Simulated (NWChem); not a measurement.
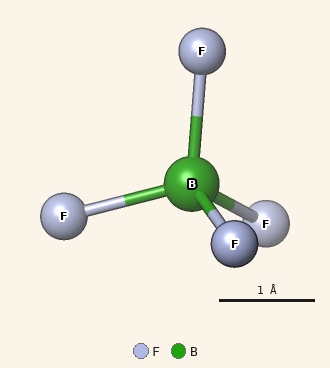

Fig. 1: The structure (ball-and-stick view, seen at a tilt). Bond lengths as drawn: B–F 1.41 Å.

Energy and gradient calculation of BF₄ (charge −1) (part 1 of 4)

The run: energy and gradient calculation of BF₄, charge −1, SMILES F[B-](F)(F)F. Method and program: PBE0/def2-SVP, RKS (NWChem 7.3.0).

The geometry comes from this level: PBE0-D4/def2-TZVPD.

### Output
```
Northwest Computational Chemistry Package (NWChem) 7.3.0
             --------------------------------------------------------

           Job information
           ---------------

    nwchem branch   = 7.3.0
    use scalapack   = T
    input           = geom.nw
    prefix          = geom.
    data base       = ./geom.db
    status          = startup
    nproc           =        1

           Memory information
           ------------------

    heap     =     28835840 doubles =      220.0 Mbytes
    stack    =    115343357 doubles =      880.0 Mbytes
    global   =    144179200 doubles =     1100.0 Mbytes (distinct from heap & stack)
    total    =    288358397 doubles =     2200.0 Mbytes
    verify   = yes
    hardfail = no

           Directory information
           ---------------------

  0 permanent = .
  0 scratch   = .

                                NWChem Input Module
                                -------------------

                                   BF4 gradient
                                   ------------

 Scaling coordinates for geometry "geometry" by  1.889725989
 (inverse scale =  0.529177249)

                             Geometry "geometry" -> ""
                             -------------------------

 Output coordinates in angstroms (scale by  1.889725989 to convert to a.u.)

  No.       Tag          Charge          X              Y              Z
 ---- ---------------- ---------- -------------- -------------- --------------
    1 F                    9.0000    -0.05710000    -0.04020000     1.40400000
    2 B                    5.0000     0.00000000     0.00000000     0.00010000
    3 F                    9.0000     0.94890000    -0.93100000    -0.45720000
    4 F                    9.0000    -1.26250000    -0.31910000    -0.52970000
    5 F                    9.0000     0.37070000     1.29030000    -0.41720000

      Atomic Mass
      -----------

      F                 18.998400
      B                 11.009310

 Effective nuclear repulsion energy (a.u.)     179.7866820873

            Nuclear Dipole moment (a.u.)
            ----------------------------
        X                 Y               Z
 ---------------- ---------------- ----------------
    -0.0000000000     0.0000000000    -0.0007558904

            XYZ format geometry
            -------------------
     5
 geometry
 F                    -0.05710000    -0.04020000     1.40400000
 B                     0.00000000     0.00000000     0.00010000
 F                     0.94890000    -0.93100000    -0.45720000
 F                    -1.26250000    -0.31910000    -0.52970000
 F                     0.37070000     1.29030000    -0.41720000

 ==============================================================================
                                internuclear distances
 ------------------------------------------------------------------------------
       center one      |      center two      | atomic units |  angstroms
 ------------------------------------------------------------------------------
    2 B                |   1 F                |     2.65627  |     1.40564
    3 F                |   2 B                |     2.65659  |     1.40581
    4 F                |   2 B                |     2.65667  |     1.40585
    5 F                |   2 B                |     2.65668  |     1.40586
 ------------------------------------------------------------------------------
                         number of included internuclear distances:          4
 ==============================================================================

 ==============================================================================
                                 internuclear angles
 ------------------------------------------------------------------------------
        center 1       |       center 2       |       center 3       |  degrees
 ------------------------------------------------------------------------------
    1 F                |   2 B                |   3 F                |   109.47
    1 F                |   2 B                |   4 F                |   109.48
    1 F                |   2 B                |   5 F                |   109.48
    3 F                |   2 B                |   4 F                |   109.47
    3 F                |   2 B                |   5 F                |   109.47
    4 F                |   2 B                |   5 F                |   109.47
 ------------------------------------------------------------------------------
                            number of included internuclear angles:          6
 ==============================================================================

 Summary of "ao basis" -> "" (spherical)
 ------------------------------------------------------------------------------
       Tag                 Description            Shells   Functions and Types
 ---------------- ------------------------------  ------  ---------------------
 *                          def2-SVP                  on all atoms

                                 NWChem DFT Module
                                 -----------------

                                   BF4 gradient

                      Basis "ao basis" -> "ao basis" (spherical)
                      -----
  [basis functions not shown]

 Summary of "ao basis" -> "ao basis" (spherical)
 ------------------------------------------------------------------------------
       Tag                 Description            Shells   Functions and Types
 ---------------- ------------------------------  ------  ---------------------
 F                          def2-SVP                 6       14   3s2p1d
 B                          def2-SVP                 6       14   3s2p1d

 Summary of "ao basis" -> "ao basis" (spherical)
 ------------------------------------------------------------------------------
       Tag                 Description            Shells   Functions and Types
 ---------------- ------------------------------  ------  ---------------------
 F                          def2-SVP                 6       14   3s2p1d
 B                          def2-SVP                 6       14   3s2p1d

  Caching 1-el integrals
  itol2e modified to match energy
  convergence criterion.
  tol_rho modified to match energy
  convergence criterion.

            General Information
            -------------------
          SCF calculation type: DFT
          Wavefunction type:  closed shell.
          No. of atoms     :     5
          No. of electrons :    42
           Alpha electrons :    21
            Beta electrons :    21
          Charge           :    -1
          Spin multiplicity:     1
          Use of symmetry is: off; symmetry adaption is: off
          Maximum number of iterations: 100
          AO basis - number of functions:    70
                     number of shells:    30
          Convergence on energy requested:  1.00D-08
          Convergence on density requested:  1.00D-05
          Convergence on gradient requested:  5.00D-04

              XC Information
              --------------
                         PBE0 Method XC Functional
                     Hartree-Fock (Exact) Exchange  0.250
          PerdewBurkeErnzerhof Exchange Functional  0.750
            Perdew 1991 LDA Correlation Functional  1.000 local
           PerdewBurkeErnz. Correlation Functional  1.000 non-local

             Grid Information
             ----------------
          Grid used for XC integration:  xfine
          Radial quadrature: Mura-Knowles
          Angular quadrature: Lebedev.
          Tag              B.-S. Rad. Rad. Pts. Rad. Cut. Ang. Pts.
          ---              ---------- --------- --------- ---------
          F                   0.50      100           7.0      1454
          B                   0.85      100           6.0      1454
          Grid pruning is: on
          Number of quadrature shells:   500
          Spatial weights used:  Erf1

          Convergence Information
          -----------------------
          Convergence aids based upon iterative change in
          total energy or number of iterations.
          Levelshifting, if invoked, occurs when the
          HOMO/LUMO gap drops below (HL_TOL):  1.00D-02
          DIIS, if invoked, will attempt to extrapolate
          using up to (NFOCK): 10 stored Fock matrices.

                    Damping( 0%)  Levelshifting(0.5)       DIIS
                  --------------- ------------------- ---------------
          dE  on:    start            ASAP                start
          dE off:    2 iters        100 iters           100 iters

      Screening Tolerance Information
      -------------------------------
          Density screening/tol_rho:  1.00D-11
          AO Gaussian exp screening on grid/accAOfunc:  18
          CD Gaussian exp screening on grid/accCDfunc:  20
          XC Gaussian exp screening on grid/accXCfunc:  20
          Schwarz screening/accCoul:  1.00D-09

      Superposition of Atomic Density Guess
      -------------------------------------

 Sum of atomic energies:        -421.67404013

 Renormalizing density from      41.00 to     42

      Non-variational initial energy
      ------------------------------

 Total energy =    -428.466066
 1-e energy   =    -969.653322
 2-e energy   =     361.400575
 HOMO         =      -0.234000
 LUMO         =       0.457970

   Time after variat. SCF:      0.2

     ---------------------------------------------
      Total Density - Mulliken Population Analysis
     ---------------------------------------------

    Atom       Charge   Shell Charges
 -----------   ------   -------------------------------------------------------
    1 F    9     9.51   1.99  1.09  0.80  3.33  2.30  0.00
    2 B    5     3.97   1.99  0.54  0.05  0.88  0.29  0.22
    3 F    9     9.51   1.99  1.09  0.80  3.33  2.30  0.00
    4 F    9     9.51   1.99  1.09  0.80  3.33  2.30  0.00
    5 F    9     9.51   1.99  1.09  0.80  3.33  2.30  0.00
   Time prior to 1st pass:      0.2

 Grid_pts file          = ./geom.gridpts.0
 Record size in doubles =  12289        No. of grid_pts per rec  =   3070
 Max. records in memory =    262        Max. recs in file   = *********

 Grid integrated density:      41.999998721629
 Requested integration accuracy:   0.10E-07

           Memory utilization after 1st SCF pass:
           Heap Space remaining (MW):        0.00                  20
          Stack Space remaining (MW):      115.34           115342820

   convergence    iter        energy       DeltaE   RMS-Dens  Diis-err    time
 ---------------- ----- ----------------- --------- --------- ---------  ------
 d= 0,ls=0.0,diis     1   -423.6908433366 -6.03D+02  1.52D-02  7.84D-01     1.5
 Grid integrated density:      41.999998769981
 Requested integration accuracy:   0.10E-07
 d= 0,ls=0.0,diis     2   -423.7578581014 -6.70D-02  5.52D-03  2.76D-01     2.3
 Grid integrated density:      41.999998710396
 Requested integration accuracy:   0.10E-07
 d= 0,ls=0.0,diis     3   -423.7828209032 -2.50D-02  8.96D-04  9.93D-03     3.1
 d= 0,ls=0.0,diis     4   -423.7834036230 -5.83D-04  2.86D-04  2.99D-03     4.1
 d= 0,ls=0.0,diis     5   -423.7836243625 -2.21D-04  8.73D-06  5.37D-07     5.1
 d= 0,ls=0.0,diis     6   -423.7836244145 -5.20D-08  1.12D-06  1.04D-08     6.5
 d= 0,ls=0.0,diis     7   -423.7836244155 -1.08D-09  1.65D-07  4.79D-10     7.4

         Total DFT energy =     -423.783624415541
      One electron energy =     -960.327439238131
           Coulomb energy =      402.713886469102
    Exchange-Corr. energy =      -45.956753733833
 Nuclear repulsion energy =      179.786682087321

 Numeric. integr. density =       41.999999999058

     Total iterative time =      7.3s

                       DFT Final Molecular Orbital Analysis
                       ------------------------------------

 Vector    1  Occ=2.000000D+00  E=-2.450092D+01
              MO Center= -1.8D-02, -3.2D-02,  8.0D-01, r^2= 1.3D+00
   Bfn.  Coefficient  Atom+Function         Bfn.  Coefficient  Atom+Function
  ----- ------------  ---------------      ----- ------------  ---------------
     1      0.814830  1 F  s                 29      0.335693  3 F  s
    57      0.319960  5 F  s                 43      0.314678  4 F  s
     2     -0.032077  1 F  s

 Vector    2  Occ=2.000000D+00  E=-2.450085D+01
              MO Center=  8.8D-02, -6.7D-02,  1.3D-01, r^2= 2.0D+00
   Bfn.  Coefficient  Atom+Function         Bfn.  Coefficient  Atom+Function
  ----- ------------  ---------------      ----- ------------  ---------------
     1      0.559933  1 F  s                 29     -0.525052  3 F  s
    57     -0.451647  5 F  s                 43     -0.430167  4 F  s

 Vector    3  Occ=2.000000D+00  E=-2.450081D+01
              MO Center=  5.3D-01, -2.1D-01, -4.5D-01, r^2= 1.5D+00
   Bfn.  Coefficient  Atom+Function         Bfn.  Coefficient  Atom+Function
  ----- ------------  ---------------      ----- ------------  ---------------
    29      0.761216  3 F  s                 57     -0.535803  5 F  s
    43     -0.333321  4 F  s                 30     -0.029057  3 F  s
     1      0.025528  1 F  s

 Vector    4  Occ=2.000000D+00  E=-2.450081D+01
              MO Center= -6.0D-01,  3.1D-01, -4.8D-01, r^2= 1.3D+00
   Bfn.  Coefficient  Atom+Function         Bfn.  Coefficient  Atom+Function
  ----- ------------  ---------------      ----- ------------  ---------------
    43      0.763572  4 F  s                 57     -0.620296  5 F  s
    29     -0.101947  3 F  s                 44     -0.029207  4 F  s

 Vector    5  Occ=2.000000D+00  E=-6.664087D+00
              MO Center=  1.2D-08, -2.4D-08,  1.0D-04, r^2= 4.1D-02
   Bfn.  Coefficient  Atom+Function         Bfn.  Coefficient  Atom+Function
  ----- ------------  ---------------      ----- ------------  ---------------
    15      0.988349  2 B  s                 16     -0.054442  2 B  s

 Vector    6  Occ=2.000000D+00  E=-9.813279D-01
              MO Center=  9.7D-05, -2.0D-04,  1.2D-03, r^2= 1.9D+00
   Bfn.  Coefficient  Atom+Function         Bfn.  Coefficient  Atom+Function
  ----- ------------  ---------------      ----- ------------  ---------------
     2      0.284012  1 F  s                 30      0.283523  3 F  s
    44      0.283417  4 F  s                 58      0.283412  5 F  s
     3      0.190815  1 F  s                 31      0.190514  3 F  s
    45      0.190452  4 F  s                 59      0.190449  5 F  s
    16      0.180456  2 B  s                  1      0.143917  1 F  s

 Vector    7  Occ=2.000000D+00  E=-9.240786D-01
              MO Center= -1.8D-02, -4.0D-02,  8.5D-01, r^2= 1.4D+00
   Bfn.  Coefficient  Atom+Function         Bfn.  Coefficient  Atom+Function
  ----- ------------  ---------------      ----- ------------  ---------------
     2      0.528639  1 F  s                  3      0.349448  1 F  s
     1      0.265564  1 F  s                 30     -0.189557  3 F  s
    44     -0.169777  4 F  s                 58     -0.170207  5 F  s
    20     -0.131024  2 B  pz                31     -0.125321  3 F  s
    45     -0.112246  4 F  s                 59     -0.112530  5 F  s

 Vector    8  Occ=2.000000D+00  E=-9.240063D-01
              MO Center=  4.9D-01, -3.3D-01, -4.2D-01, r^2= 1.6D+00
   Bfn.  Coefficient  Atom+Function         Bfn.  Coefficient  Atom+Function
  ----- ------------  ---------------      ----- ------------  ---------------
    30      0.492510  3 F  s                 31      0.325613  3 F  s
    58     -0.286358  5 F  s                 29      0.247417  3 F  s
    44     -0.220069  4 F  s                 59     -0.189327  5 F  s
    45     -0.145500  4 F  s                 57     -0.143855  5 F  s
    43     -0.110554  4 F  s                 19      0.100341  2 B  py

 Vector    9  Occ=2.000000D+00  E=-9.239965D-01
              MO Center= -4.7D-01,  3.7D-01, -4.4D-01, r^2= 1.6D+00
   Bfn.  Coefficient  Atom+Function         Bfn.  Coefficient  Atom+Function
  ----- ------------  ---------------      ----- ------------  ---------------
    44      0.450260  4 F  s                 58     -0.411121  5 F  s
    45      0.297691  4 F  s                 59     -0.271815  5 F  s
    43      0.226192  4 F  s                 57     -0.206531  5 F  s
    18      0.100110  2 B  px                19      0.084527  2 B  py
    46     -0.042219  4 F  px                61     -0.040101  5 F  py

 Vector   10  Occ=2.000000D+00  E=-3.431377D-01
              MO Center=  6.5D-05, -1.3D-04,  8.0D-04, r^2= 2.5D+00
   Bfn.  Coefficient  Atom+Function         Bfn.  Coefficient  Atom+Function
  ----- ------------  ---------------      ----- ------------  ---------------
    16      0.388372  2 B  s                  6      0.268800  1 F  pz
    61      0.246653  5 F  py                46     -0.241338  4 F  px
    15      0.182825  2 B  s                 32      0.181441  3 F  px
    33     -0.178013  3 F  py                 9     -0.166256  1 F  pz
    64     -0.152590  5 F  py                49      0.149301  4 F  px
```

Run time: the NWChem run behind this (5 atoms in its input) took 11 s on one thread of Intel Xeon 6975P-C (Granite Rapids). Command: `nwchem geom.nw > geom.out`. The host was shared with other jobs, which can slow a run.
